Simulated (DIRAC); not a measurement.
**BH at B3LYP/dyall-cv2z (sfX2C, uncontracted yes)**

We compute a point of an energy scan of BH. 

The results are computed with DIRAC 26.1 (patched).

15 further runs of the same task are left out: 1 that didn't finish, 14 set aside as unsound or not needed.

## 1. Starting point

BH has 2 atoms, charge 0, and is taken as a singlet.

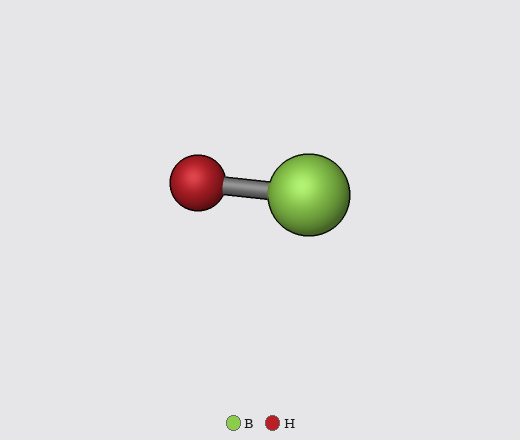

The structure, seen from a chosen angle (boron green, hydrogen red).

## 2. A point of an energy scan at B3LYP/dyall-cv2z (sfX2C, uncontracted yes)

Input file mol.mol:

```
DIRAC
BH
basis from the library
C   2              A
        5.    1
B         0.00000000      0.00000000      0.00000000
LARGE BASIS dyall.cv2z
        1.    1
H         0.00000000      0.00000000      1.19284776
LARGE BASIS dyall.cv2z
FINISH
```

Input file calc.inp:

```
**DIRAC
.TITLE
 BH, sfX2C
.WAVE FUNCTION
**HAMILTONIAN
.X2C
.SPINFREE
.DFT
B3LYP-G
**INTEGRALS
*READIN
.UNCONTRACT
**WAVE FUNCTION
.SCF
*END OF
```

On the command line:

```
$ pam --inp=calc.inp --mol=mol.mol --noarch --mw=122 --aw=276
```

The log of the run:

```text
SCF - CYCLE
                                   -----------

* Convergence on norm of error vector (gradient).
  Desired convergence:1.000D-07
  Allowed convergence:1.000D-06

* ERGVAL - convergence in total energy
* FCKVAL - convergence in maximum change in total Fock matrix
* EVCVAL - convergence in error vector (gradient)
--------------------------------------------------------------------------------------------------------------------------------
           Energy               ERGVAL    FCKVAL    EVCVAL      Conv.acc    CPU          Integrals
--------------------------------------------------------------------------------------------------------------------------------
It.    1    -12.90445232322      0.00D+00  0.00D+00  0.00D+00               0.00524800s   Atom. scrpot
It.    2    -25.28457601176      1.24D+01  9.99D-01  3.15D-01               0.14400000s   LL
It.    3    -25.30325210815      1.87D-02 -1.17D-01  6.55D-02   DIIS   2    0.06300000s   LL
It.    4    -25.30495300515      1.70D-03  4.22D-02  1.37D-02   DIIS   3    0.06200000s   LL
It.    5    -25.30501714722      6.41D-05 -9.69D-03  2.48D-03   DIIS   4    0.06200000s   LL
It.    6    -25.30501943154      2.28D-06  1.28D-03  2.13D-04   DIIS   5    0.06300000s   LL
It.    7    -25.30501945030      1.88D-08 -1.15D-04  5.37D-06   DIIS   6    0.06300000s   LL
It.    8    -25.30501945032      1.39D-11  1.20D-06  5.04D-07   DIIS   7    0.06200000s   LL
It.    9    -25.30501945032      3.55D-15  1.88D-07  3.13D-08   DIIS   7    0.06100000s   LL
--------------------------------------------------------------------------------------------------------------------------------
* Convergence after    9 iterations.
      No 2-ints    :    0.00500000s
      LL           :    0.07250000s

                                   TOTAL ENERGY
                                   ------------

   Charge of molecule : 0

   Electronic energy                        :    -27.523144965949800

   Other contributions to the total energy
   Nuclear repulsion energy                 :      2.218125515631601

   Sum of all contributions to the energy
   Total energy                             :    -25.305019450318198

                                   Eigenvalues
                                   -----------

* Boson symmetry A1
  * Closed shell, f = 1.0000
    -6.83789475966  ( 2)       -0.49507000131  ( 2)       -0.23518506616  ( 2)
  * Virtual eigenvalues, f = 0.0000
     0.08097032013  ( 2)        0.12343488873  ( 2)        0.24957074057  ( 2)        0.48446338103  ( 2)        0.71220713718  ( 2)
     0.75544189269  ( 2)        0.96259186518  ( 2)        1.35082952181  ( 2)        1.79272018389  ( 2)        3.16008880333  ( 2)
     3.99513156620  ( 2)        5.64080936536  ( 2)       11.55351969941  ( 2)       17.24522848382  ( 2)       25.36345790897  ( 2)
    53.38350307722  ( 2)       59.92637360335  ( 2)      155.87643692626  ( 2)      200.79630806569  ( 2)      710.93671586445  ( 2)
  2826.61122544923  ( 2)    13226.82485174096  ( 2)

* Boson symmetry B1
  * Virtual eigenvalues, f = 0.0000
    -0.09343630432  ( 2)        0.14912234237  ( 2)        0.63966713067  ( 2)        0.79297096046  ( 2)        1.22206010993  ( 2)
     2.97852320975  ( 2)       11.41405506403  ( 2)       53.27738901271  ( 2)

* Boson symmetry B2
  * Virtual eigenvalues, f = 0.0000
    -0.09343630432  ( 2)        0.14912234237  ( 2)        0.63966713067  ( 2)        0.79297096046  ( 2)        1.22206010993  ( 2)
     2.97852320975  ( 2)       11.41405506403  ( 2)       53.27738901271  ( 2)

* Boson symmetry A2
  * Virtual eigenvalues, f = 0.0000
     0.71220713741  ( 2)

* Occupation in fermion symmetry E1
  * Inactive orbitals
      A1   A1   A1
  * Virtual orbitals
      B2   B1   A1   A1   B1   B2   A1   A1   B2   B1   A1   A2   A1   B2   B1   A1   B2   B1
      A1   A1   B1   B2   A1   A1   A1   B1   B2   A1   A1   A1   B1   B2   A1   A1   A1   A1
      A1   A1   A1

* Occupation of subblocks
                       E1 :  A1   B1   B2   A2
  closed shells (f=1.0000):    3    0    0    0
 virtual shells (f=0.0000):   22    8    8    1
tot.num. of pos.erg shells:   25    8    8    1

* HOMO - LUMO gap:

    E(LUMO) :    -0.09343630 au (symmetry B2 )
  - E(HOMO) :    -0.23518507 au (symmetry A1 )
  ------------------------------------------
    gap     :     0.14174876 au

 * Closing HDF5 checkpoint file
    - Checkpoint file contains all required data, can be used for restarts
    - Checkpoint file closed

*****************************************************
********** E N D   of   D I R A C  output  **********
*****************************************************

>>>> Total WALL time used in DIRAC: 1s
```

Run time: 0.76 s. Hardware: 1 thread of Arm Neoverse V1, shared host; peak memory 0.073 GiB.

## 3. What came out

Level: B3LYP/dyall-cv2z (sfX2C, uncontracted yes).

| quantity | value |
| --- | --- |
| total energy | -25.30502 Eh |
| HOMO energy | -6.40 eV |
| LUMO energy | -2.54 eV |
| HOMO–LUMO gap | 3.86 eV |
